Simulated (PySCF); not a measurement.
```yaml
atoms:
  - { symbol: C, position_ang: [-1.2844, -0.7395, -1.3550] }
  - { symbol: N, position_ang: [-0.9647, 0.1574, -0.2650] }
  - { symbol: C, position_ang: [-1.7904, -0.0730, 0.9012] }
  - { symbol: C, position_ang: [0.4389, 0.2432, 0.0282] }
  - { symbol: C, position_ang: [1.1315, -0.9507, 0.5460] }
  - { symbol: N, position_ang: [2.3509, -0.9136, 0.8571] }
  - { symbol: C, position_ang: [0.9286, 1.5907, 0.5190] }
  - { symbol: C, position_ang: [1.2445, 1.1644, -0.8679] }
  - { symbol: H, position_ang: [-0.6074, -0.5467, -2.1850] }
  - { symbol: H, position_ang: [-1.2119, -1.8037, -1.0836] }
  - { symbol: H, position_ang: [-2.3059, -0.5408, -1.6808] }
  - { symbol: H, position_ang: [-1.5084, 0.6325, 1.6804] }
  - { symbol: H, position_ang: [-1.7045, -1.0937, 1.3048] }
  - { symbol: H, position_ang: [-2.8323, 0.0987, 0.6300] }
  - { symbol: H, position_ang: [0.4992, -1.8475, 0.6279] }
  - { symbol: H, position_ang: [2.7399, -1.7883, 1.2006] }
  - { symbol: H, position_ang: [1.7222, 1.5741, 1.2486] }
  - { symbol: H, position_ang: [0.1811, 2.3554, 0.6585] }
  - { symbol: H, position_ang: [0.7135, 1.6355, -1.6802] }
  - { symbol: H, position_ang: [2.2545, 0.8563, -1.0876] }
```

Geometry: GFN2-xTB.

Level of theory: PBE0/pcSseg-1, SCF density, gas phase, non-relativistic (PySCF 2.14.0).

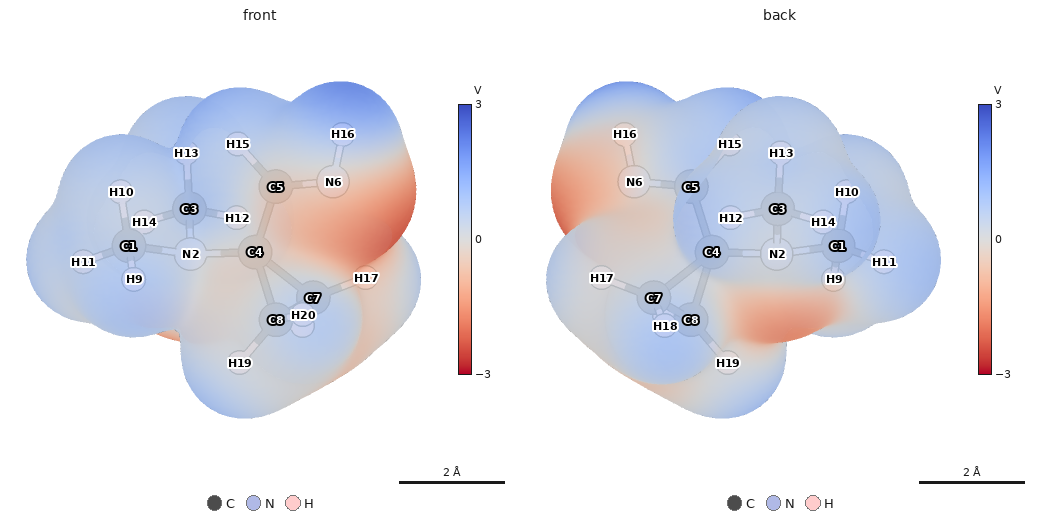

C₆H₁₂N₂ (SMILES [H]/N=C/C1(N(C)C)CC1). The molecular electrostatic potential painted on the density surface at 0.004 e/bohr³, seen from the front and from behind; the colour scale runs from red (negative) to blue (positive).

Question: Describe the electrostatic potential map.

Answer: The most negative region (about −2.2 V) lies over N6, the most positive (about +1.8 V) over H16. N6 is a likely acceptor of a hydrogen bond.

Question: How polar is the molecule by this calculation?

Answer: Its dipole moment is 1.93 D.

Cost: the PBE0/pcSseg-1 NMR shielding run behind this (20 atoms in its input) took 61 s on one thread of Arm Neoverse N1, with a peak memory of 0.87 GiB. The host was shared with other jobs.
